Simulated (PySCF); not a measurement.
## What a change does: NMR shielding calculation on C3H7NO2

System: C3H7NO2, SMILES CCC[N+](=O)[O-].
Method of run 1: GIAO PBE0/cc-pVDZ NMR shielding, non-relativistic, gas phase (PySCF 2.14.0).

The geometry comes from this level: PBE0-D3(BJ)/def2-SVP. Text and figures count atoms from 1; the logs count them from 0 in places.

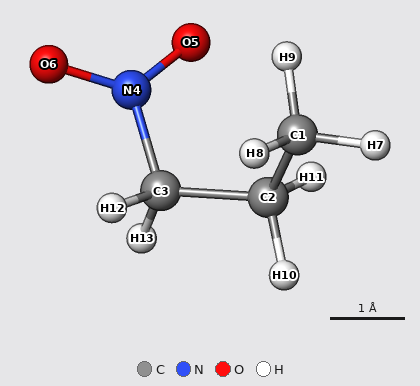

**Figure 1.** The structure as given in the input (ball-and-stick view, seen at a tilt; atoms are numbered from 1 in the order of the input).

Input, run 1:
```
{"job": {"kind": "nmr", "xc": "PBE0", "basis": "cc-pVDZ", "pop": true}, "charge": 0, "multiplicity": 1}
C     -1.392705     0.283732     0.560593
C     -0.421603    -0.790801     0.099060
C      0.691813    -0.267158    -0.779513
N      1.597939     0.688079    -0.056261
O      1.792097     0.491221     1.120868
O      2.098052     1.567601    -0.715434
H     -2.211458    -0.154137     1.149626
H     -1.841774     0.816774    -0.292548
H     -0.887968     1.024804     1.198781
H     -0.951667    -1.564176    -0.481052
H      0.028775    -1.297856     0.965591
H      0.336044     0.283268    -1.659903
H      1.359642    -1.073278    -1.120137
```

The first line tells a small driver script what to run in PySCF; the rest is the geometry in Å.

Launched with:
```bash
OMP_NUM_THREADS=1 python <driver script> task.json out
```

Hardware: 1 CPU thread, shared host.

Output (run 1):
```
coarse grid: 10832 points
cycle   1  E = -323.0527793284  dE =  1.086e+00  |g| = 1.149e+00  |ddm| = 6.333e+00
cycle   2  E = -322.5758870459  dE =  4.769e-01  |g| = 2.043e+00  |ddm| = 3.500e+00
cycle   3  E = -323.2953534472  dE = -7.195e-01  |g| = 1.014e-01  |ddm| = 2.298e+00
cycle   4  E = -323.2969606247  dE = -1.607e-03  |g| = 6.343e-02  |ddm| = 2.754e-01
cycle   5  E = -323.2979249087  dE = -9.643e-04  |g| = 9.841e-03  |ddm| = 1.070e-01
cycle   6  E = -323.2979455145  dE = -2.061e-05  |g| = 2.709e-03  |ddm| = 1.734e-02
cycle   7  E = -323.2979465224  dE = -1.008e-06  |g| = 1.523e-03  |ddm| = 4.410e-03
final grid: 104640 points
cycle   8  E = -323.3064214062  dE = -7.381e-06  |g| = 1.235e-02  |ddm| = 5.336e-02
cycle   9  E = -323.3063618807  dE =  5.953e-05  |g| = 2.177e-02  |ddm| = 4.095e-02
cycle  10  E = -323.3064499865  dE = -8.811e-05  |g| = 3.496e-03  |ddm| = 2.558e-02
cycle  11  E = -323.3064524183  dE = -2.432e-06  |g| = 8.623e-04  |ddm| = 4.603e-03
cycle  12  E = -323.3064525619  dE = -1.436e-07  |g| = 1.397e-04  |ddm| = 1.090e-03
cycle  13  E = -323.3064525657  dE = -3.804e-09  |g| = 2.603e-05  |ddm| = 1.950e-04
cycle  14  E = -323.3064525658  dE = -1.455e-10  |g| = 9.136e-06  |ddm| = 4.646e-05
converged SCF energy = -323.3064525658

GIAO shielding tensors (ppm)
atom      isotropic    diamagn.    paramagn.     s11        s22        s33       span
  0 C      183.910     245.541     -61.632    170.847    183.098    197.784     26.937
  1 C      174.445     245.927     -71.482    167.981    173.322    182.032     14.052
  2 C      122.269     248.475    -126.205     82.159    115.452    169.197     87.038
  3 N     -119.440     311.321    -430.761   -248.146   -179.682     69.507    317.653
  4 O     -265.722     399.039    -664.761   -631.659   -384.871    219.365    851.024
  5 O     -298.678     396.455    -695.133   -664.642   -391.991    160.600    825.242
  6 H       30.308      28.483       1.825     26.111     27.734     37.080     10.968
  7 H       30.691      30.204       0.486     26.693     28.550     36.829     10.137
  8 H       30.292      30.724      -0.432     26.044     29.609     35.223      9.179
  9 H       30.026      29.758       0.268     25.705     28.365     36.007     10.302
 10 H       29.058      30.526      -1.467     25.534     26.815     34.827      9.293
 11 H       27.517      31.230      -3.713     24.381     27.460     30.710      6.328
 12 H       27.343      29.052      -1.709     24.668     26.567     30.794      6.126
```

Run 2 used a changed input.

The two runs side by side:

| quantity | run 1 | run 2 |
| --- | --- | --- |
| outcome | converged | converged |
| total energy (hartree) | −323.306453 | −323.401425 |
| HOMO (eV) | −8.26 | −8.51 |
| LUMO (eV) | −1.36 | −1.60 |
| dipole moment (D) | 3.46 | 3.56 |
| shielding of C1 (ppm) | 183.9 | 175.4 |
| shielding of C2 (ppm) | 174.4 | 165.3 |
| shielding of C3 (ppm) | 122.3 | 111.2 |
| shielding of N4 (ppm) | −119.4 | −140.5 |
| shielding of O5 (ppm) | −265.7 | −293.5 |
| shielding of O6 (ppm) | −298.7 | −324.5 |
| shielding of H12 (ppm) | 27.5 | 27.2 |
| SCF iterations | 14 | 15 |
| basis functions | 119 | 278 |
| wall time (shared host) | 9 s | 29 s |

What was changed in the input?

The change (lines with − go, lines with + come):
```diff
-"basis": "cc-pVDZ"
+"basis": "cc-pVTZ"
```

The total energy of run 2 is 59.6 kcal/mol lower, which measures the change of settings and not a stability. The HOMO goes from −8.26 to −8.51 eV. The LUMO goes from −1.36 to −1.60 eV. The dipole moment goes from 3.46 to 3.56 D. Of all shieldings, the largest change is that of O5, by −27.8 ppm. The SCF takes 15 iterations against 14. The basis functions go from 119 to 278.

Output (run 2):
```
coarse grid: 10832 points
cycle   1  E = -323.1771724975  dE =  1.032e+00  |g| = 1.152e+00  |ddm| = 6.911e+00
cycle   2  E = -322.6879471361  dE =  4.892e-01  |g| = 2.129e+00  |ddm| = 3.345e+00
cycle   3  E = -323.4103618270  dE = -7.224e-01  |g| = 1.143e-01  |ddm| = 2.175e+00
cycle   4  E = -323.4119721208  dE = -1.610e-03  |g| = 7.808e-02  |ddm| = 2.922e-01
cycle   5  E = -323.4131890748  dE = -1.217e-03  |g| = 2.794e-02  |ddm| = 1.208e-01
cycle   6  E = -323.4133117755  dE = -1.227e-04  |g| = 1.044e-02  |ddm| = 3.785e-02
cycle   7  E = -323.4133319876  dE = -2.021e-05  |g| = 1.736e-03  |ddm| = 1.271e-02
cycle   8  E = -323.4133325604  dE = -5.728e-07  |g| = 4.111e-04  |ddm| = 2.980e-03
final grid: 104640 points
cycle   9  E = -323.4013940675  dE = -5.607e-05  |g| = 1.313e-02  |ddm| = 1.090e-01
cycle  10  E = -323.4013404937  dE =  5.357e-05  |g| = 2.198e-02  |ddm| = 4.054e-02
cycle  11  E = -323.4014241124  dE = -8.362e-05  |g| = 1.966e-03  |ddm| = 2.418e-02
cycle  12  E = -323.4014248494  dE = -7.370e-07  |g| = 3.794e-04  |ddm| = 2.863e-03
cycle  13  E = -323.4014248616  dE = -1.217e-08  |g| = 3.197e-04  |ddm| = 7.217e-04
cycle  14  E = -323.4014248797  dE = -1.808e-08  |g| = 6.748e-05  |ddm| = 3.916e-04
cycle  15  E = -323.4014248806  dE = -8.806e-10  |g| = 1.264e-05  |ddm| = 8.321e-05
converged SCF energy = -323.4014248806

GIAO shielding tensors (ppm)
atom      isotropic    diamagn.    paramagn.     s11        s22        s33       span
  0 C      175.428     243.095     -67.667    161.720    174.346    190.218     28.497
  1 C      165.272     243.202     -77.930    159.087    163.981    172.748     13.661
  2 C      111.171     244.463    -133.292     72.333    102.595    158.585     86.251
  3 N     -140.451     302.922    -443.373   -271.649   -208.712     59.008    330.657
  4 O     -293.530     402.222    -695.752   -670.787   -411.858    202.055    872.842
  5 O     -324.455     399.900    -724.355   -699.042   -416.532    142.210    841.252
  6 H       30.238      29.346       0.892     25.984     27.599     37.133     11.149
  7 H       30.675      29.990       0.685     26.709     28.405     36.910     10.202
  8 H       30.244      30.120       0.124     25.997     29.511     35.224      9.227
  9 H       29.885      30.013      -0.128     25.393     28.332     35.929     10.536
 10 H       28.833      30.446      -1.613     25.251     26.719     34.530      9.279
 11 H       27.247      30.695      -3.447     24.124     27.200     30.418      6.294
 12 H       27.171      29.209      -2.039     24.425     26.339     30.747      6.322
```

Hardware for the timed runs behind this: one thread of AMD EPYC 7B13. The machines were shared with other jobs.
